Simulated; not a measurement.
# ClGaH₃N₃: what the fields show

```xyz
8

Cl    0.2440   -1.2866    0.9813
Ga    0.5810    0.2918   -0.4358
N    -0.3870    1.7957   -0.2854
N     1.8606    0.2004   -1.8666
N     2.4978   -0.8536   -1.9219
H    -0.2923    2.5869   -0.9095
H    -1.0851    1.9426    0.4323
H     3.1559   -0.7839   -2.7338
```

Geometry: PBE0-D3(BJ)/def2-SVP.

These are results of isolated molecule in a Gaussian basis; Kohn-Sham density functional theory, functional PBE0, not measurements.

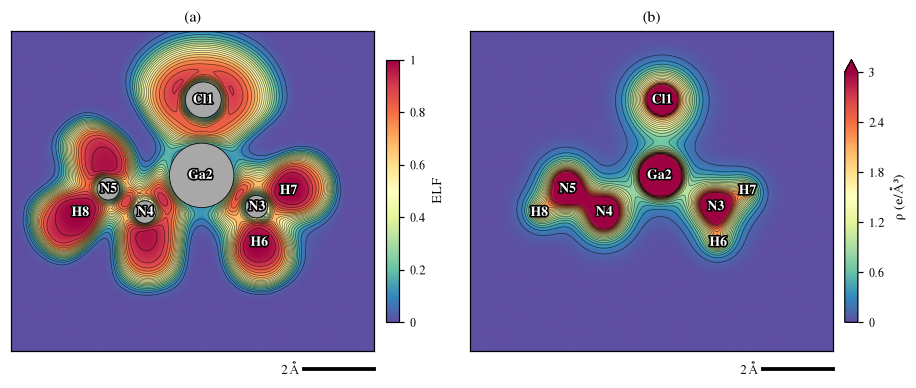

Figure 1. (a) electron localisation function; (b) electron density on the molecular plane. Grey discs cover the atomic cores in the ELF map.

Q: Read the bonding off the picture.

A: The plane passes through Cl, Ga, N and H nuclei. N–N (1.23 Å): the density is about 3.4 e/Å³ at the midpoint; the ELF peaks at about 0.90 between the atoms, as expected for a covalent bond. Ga–N (1.79 Å): ρ is about 0.97 e/Å³ halfway; the ELF peaks at about 0.85 in the valence shell of N, 0.6 Å from its nucleus, and is about 0.35 at the midpoint. Ga–Cl (2.15 Å): ρ is about 0.72 e/Å³ halfway; the ELF peaks at about 0.80 in the valence shell of Cl, 0.8 Å from its nucleus, and is about 0.55 at the midpoint. N–H (1.01 Å): ρ at the midpoint is about 2.9 e/Å³; the ELF climbs to about 1 towards the hydrogen, as it does in any bond to H: an ordinary covalent bond to hydrogen. Ga–N (1.92 Å): ρ is about 0.82 e/Å³ halfway; the ELF peaks at about 0.90 in the valence shell of N, 0.6 Å from its nucleus, and is about 0.45 at the midpoint. The ELF also peaks beside N4, N5 and Cl1, away from the bonds: lone-pair regions.

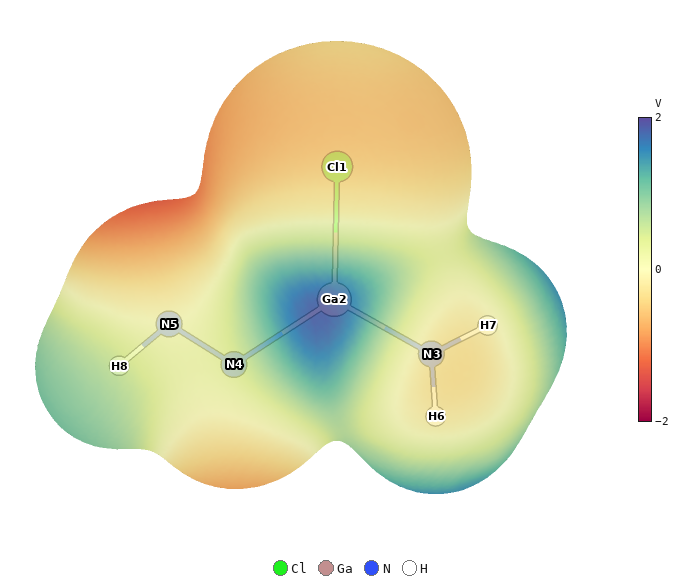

Figure 2. The molecular electrostatic potential painted on the density surface at 0.001 e/bohr³, seen across its widest extent; the colour scale runs from red (negative) to blue (positive).

Q: Which sites attract a positive test charge, and which a negative one?

A: A positive charge is drawn to the negative regions and a negative charge to the positive ones. The most negative region (about −1.2 V) lies over N5, the most positive (about +1.8 V) over Ga2. N5 is a likely acceptor of a hydrogen bond.

Q: What dipole moment does the calculation give?

A: Its dipole moment is 2.56 D.

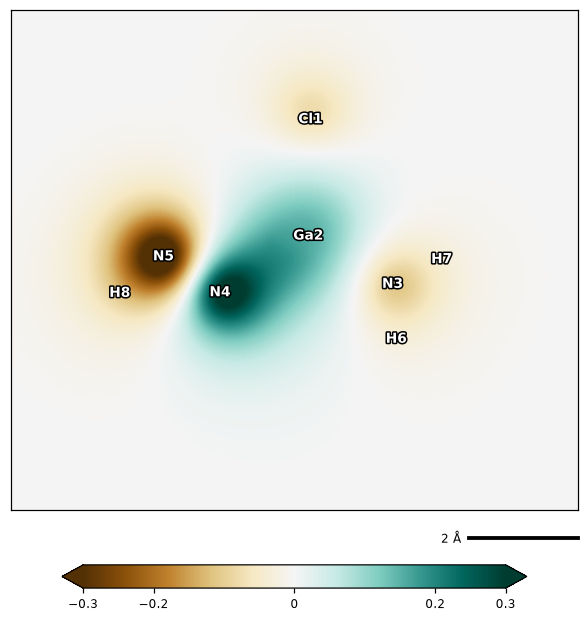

Figure 3. One frontier orbital on a plane 0.8 Å above the molecular plane (values in Å⁻³ᐟ²; the overall sign is arbitrary).

Q: Which orbital is it: HOMO or LUMO?

A: The LUMO, at −2.06 eV. By Hirshfeld shares it lies mainly on N5 (about 35 %), N4 (about 30 %) and Ga2 (about 20 %); it changes sign across the molecular plane (π type); π-bonding across Ga2–N4; π-antibonding (a node) across N4–N5.

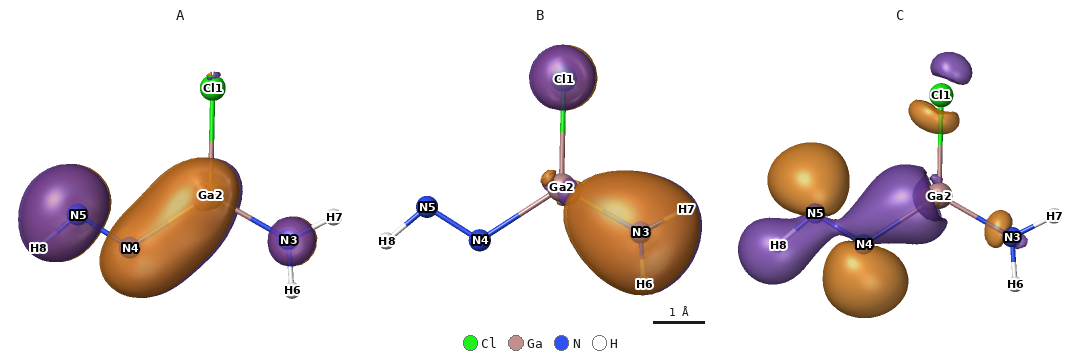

Figure 4. Three frontier orbitals at ±0.1 Å⁻³ᐟ² (orange and purple are the two phases), in no order.

Q: Order the three orbitals by energy and name them.

A: B is the HOMO−1 (−7.93 eV). It lies mainly on N3 (about 70 %), Ga2 (about 15 %) and Cl1 (about 5 %); it changes sign across the molecular plane (π type). C is the HOMO (−6.24 eV). Its weight (Hirshfeld) is mainly on N4 (about 45 %), N5 (about 35 %), Ga2 (about 10 %) and H8 (about 10 %); it is symmetric in the molecular plane (an in-plane orbital: σ, lone-pair or in-plane π type). A is the LUMO (−2.06 eV). Its weight (Hirshfeld) is mainly on N5 (about 35 %), N4 (about 30 %) and Ga2 (about 20 %); it changes sign across the molecular plane (π type); π-bonding across Ga2–N4; π-antibonding (a node) across N4–N5.

Q: What is the HOMO–LUMO gap?

A: 4.18 eV between the orbital energies.

Timing: the run behind this (8 atoms in its input) took 11 s (wall time) on 2 threads of Arm Neoverse V1. The command was `dft run input.yaml --threads 2 --pin off --max-ram 4350MiB --events-out events.jsonl --progress --plain --runs-dir runs`. The host was shared with other jobs. The program was a development build.
